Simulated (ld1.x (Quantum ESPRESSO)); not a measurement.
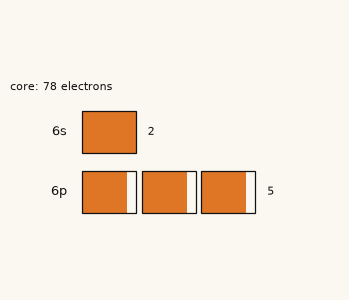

*The valence shells of the reference configuration: a box for each of the 2l + 1 orbitals, shaded by the share of the shell that is filled, with the electron count at the right.*

**Run report: At, pseudopotential generation**

Astatine (At, Z = 85), core [Xe] 4f14 5d10, reference valence 6s2 6p5, valence charge 7. Level asked for: ultrasoft potential, PBE, scalar-relativistic, made with ld1.x (Quantum ESPRESSO) 7.5.

Outcome:

```
 quantity                      value
  outcome        ended with an error
 hardware  1 CPU thread, shared host
wall time                     0.63 s
```

What went wrong:

The generator stopped with the message “chargeps: negative rho”. In words: the spherical valence density built from the smooth waves and the augmentation charge turned negative at some radius.

Input:
```
 &input
   title='At', zed=85., rel=1, dft='PBE', iswitch=3,
   config='[Xe] 4f14 5d10 6s2 6p5',
   nld=2, rlderiv=2.45, eminld=-3.0, emaxld=5.0, deld=0.02
 /
 &inputp
   pseudotype=3, tm=.true., lloc=-2, rcloc=1.55,
   nlcc=.false.,
   which_augfun='PSQ', rmatch_augfun_nc=.true.,
   file_pseudopw='At.UPF', file_wfcaegen='ae.wfc', file_wfcncgen='nc.wfc', file_beta='beta', file_chi='chi', file_wfcusgen='us.wfc'
 /
4
6S  1  0   2.00   0.00  1.35  1.75  0.0
6S  1  0   0.00   0.85  1.35  1.75  0.0
6P  2  1   5.00   0.00  1.70  2.25  0.0
6P  2  1   0.00   3.75  1.70  2.25  0.0
 &test
   configts(1)='6s2 6p5'
 /
```

Launched with:
```bash
ld1.x < At.in > At.out
```

Output:
```
     Program LD1 v.7.5
     --------------------------- All-electron run ----------------------------

     At
     scalar relativistic calculation

     atomic number is 85.00
     dft =PBE   lsd =0 sic =0 latt =0  beta=0.20 tr2=1.0E-14
     Exchange-correlation= PBE
                           (   1   4   3   4   0   0   0)
     mesh =1285 r(mesh) = 100.21809 a.u. xmin = -7.00 dx = 0.01250
     1 Ry =  13.60569312 eV, c = 137.03599908

     n l     nl                  e(Ry)          e(Ha)          e(eV)
     1 0     1S 1( 2.00)     -7051.8143     -3525.9072    -95944.8215
     2 0     2S 1( 2.00)     -1278.3993      -639.1996    -17393.5081
     2 1     2P 1( 6.00)     -1086.8586      -543.4293    -14787.4641
     3 0     3S 1( 2.00)      -311.9139      -155.9569     -4243.8047
     3 1     3P 1( 6.00)      -257.5942      -128.7971     -3504.7476
     4 0     4S 1( 2.00)       -73.4660       -36.7330      -999.5559
     4 1     4P 1( 6.00)       -55.6838       -27.8419      -757.6169
     3 2     3D 1(10.00)      -204.8386      -102.4193     -2786.9709
     5 0     5S 1( 2.00)       -13.7093        -6.8546      -186.5245
     5 1     5P 1( 6.00)        -8.5867        -4.2934      -116.8281
     4 2     4D 1(10.00)       -35.9179       -17.9590      -488.6882
     4 3     4F 1(14.00)       -14.2949        -7.1475      -194.4923
     5 2     5D 1(10.00)        -2.9123        -1.4561       -39.6237
     6 0     6S 1( 2.00)        -1.4240        -0.7120       -19.3740
     6 1     6P 1( 5.00)        -0.4900        -0.2450        -6.6669

     final scf error:  7.9E-16 reached in  26 iterations

     Etot =  -45735.860677 Ry,  -22867.930338 Ha, -622268.085086 eV

     Ekin =   52288.473810 Ry,   26144.236905 Ha,  711420.928534 eV
     Encl = -114639.010833 Ry,  -57319.505417 Ha,-1559743.201324 eV
     Eh   =   17436.947746 Ry,    8718.473873 Ha,  237241.760040 eV
     Exc  =    -822.271400 Ry,    -411.135700 Ha,  -11187.572337 eV

     normalization and overlap integrals

     s(1S/1S) =  1.000000  <r> =   0.0153  <r2> =    0.0003  r(max) =   0.0093
     s(2S/2S) =  1.000000  <r> =   0.0643  <r2> =    0.0049  r(max) =   0.0541
     s(2P/2P) =  1.000000  <r> =   0.0588  <r2> =    0.0042  r(max) =   0.0454
     s(3S/3S) =  1.000000  <r> =   0.1659  <r2> =    0.0315  r(max) =   0.1526
     s(3P/3P) =  1.000000  <r> =   0.1685  <r2> =    0.0329  r(max) =   0.1545
     s(4S/4S) =  1.000000  <r> =   0.3632  <r2> =    0.1488  r(max) =   0.3438
     s(4P/4P) =  1.000000  <r> =   0.3884  <r2> =    0.1713  r(max) =   0.3614
     s(3D/3D) =  1.000000  <r> =   0.1528  <r2> =    0.0273  r(max) =   0.1265
     s(5S/5S) =  1.000000  <r> =   0.7885  <r2> =    0.6956  r(max) =   0.7370
     s(5P/5P) =  1.000000  <r> =   0.8950  <r2> =    0.9011  r(max) =   0.8248
     s(4D/4D) =  1.000000  <r> =   0.4064  <r2> =    0.1903  r(max) =   0.3706
     s(4F/4F) =  1.000000  <r> =   0.4177  <r2> =    0.2071  r(max) =   0.3270
     s(5D/5D) =  1.000000  <r> =   1.1226  <r2> =    1.4476  r(max) =   0.9703
     s(6S/6S) =  1.000000  <r> =   1.9533  <r2> =    4.3023  r(max) =   1.7029
     s(6P/6P) =  1.000000  <r> =   2.6349  <r2> =    7.9908  r(max) =   2.1866

     ------------------------ End of All-electron run ------------------------

     --------------------- Generating US pseudopotential ---------------------

      Generating local potential from pseudized AE potential:
      Matching radius rcloc =   1.5500
      Enforcing V''(0)=0 (lloc=-2)

      Local pseudo, rcloc= 1.541 Estimated cut-off energy=    13.62 Ry
      Wfc-us  6S rcutus= 1.746  Estimated cut-off energy=    14.71 Ry
      Wfc-us  6S rcutus= 1.746  Estimated cut-off energy=    18.22 Ry
      Wfc-us  6P rcutus= 2.242  Estimated cut-off energy=    15.00 Ry
      Wfc-us  6P rcutus= 2.242  Estimated cut-off energy=    26.53 Ry

     Q pseudized with Bessel functions
     Expected ecutrho=     108.6714 due to l1=  0   l2=  1

 %%%%%%%%%%%%%%%%%%%%%%%%%%%%%%%%%%%%%%%%%%%%%%%%%%%%%%%%%%%%%%%%%%%%%%%%%%%%%%
     Error in routine chargeps (1):
     negative rho
 %%%%%%%%%%%%%%%%%%%%%%%%%%%%%%%%%%%%%%%%%%%%%%%%%%%%%%%%%%%%%%%%%%%%%%%%%%%%%%

     stopping ...
```

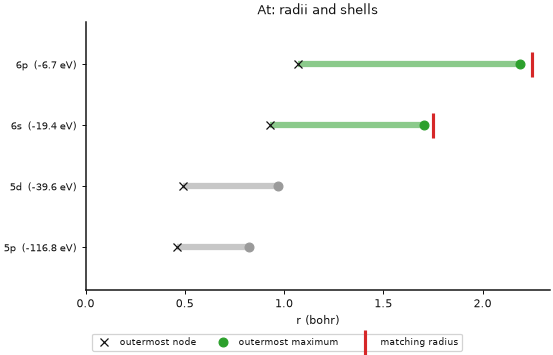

*Outer shells of the all-electron reference atom: each bar runs from the outermost node (or the nucleus) to the outermost maximum of u(r); the tick is the radius chosen for the pseudo-wave. Shells without a tick have no pseudo-wave of their own. Levels, nodes and maxima are from ld1.x, scalar-relativistic.*

- Radii against the shells: 6s: 1.75 bohr, outside the maximum; 6p: 2.25 bohr, outside the maximum.
